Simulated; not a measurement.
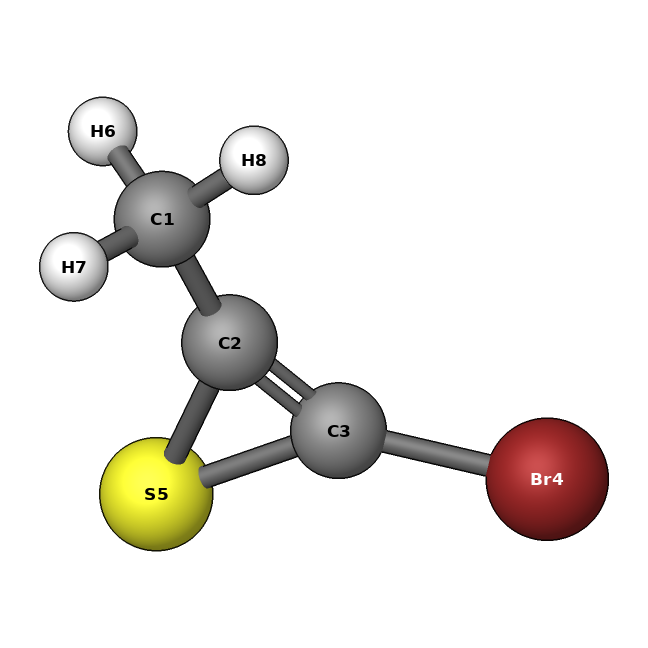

The questions are on Mulliken charges. The geometry was computed by an optimisation with PBE-D4/def2-SVP. No frequency run is at hand to confirm it as a minimum. Method: RKS PBE-D4/def2-SVP.

Q: Which atom carries the highest charge (most positive or least negative)?

A: H6, H7, H8 (0.06 e).

Q: And the lowest?

A: C2 (−0.11 e).

Give the Mulliken charges atom by atom.

| atom | value (e) |
| --- | --- |
| C1 | 0.03 |
| C2 | −0.11 |
| C3 | −0.06 |
| Br4 | 0.05 |
| S5 | −0.09 |
| H6 | 0.06 |
| H7 | 0.06 |
| H8 | 0.06 |

Mulliken values depend strongly on the basis set and can even reverse the polarity of a bond.

Timing: the run behind this (8 atoms in its input) needed 11 s of wall time on 4 threads of Arm Neoverse V1. The host was shared with other jobs. The program was a development build.
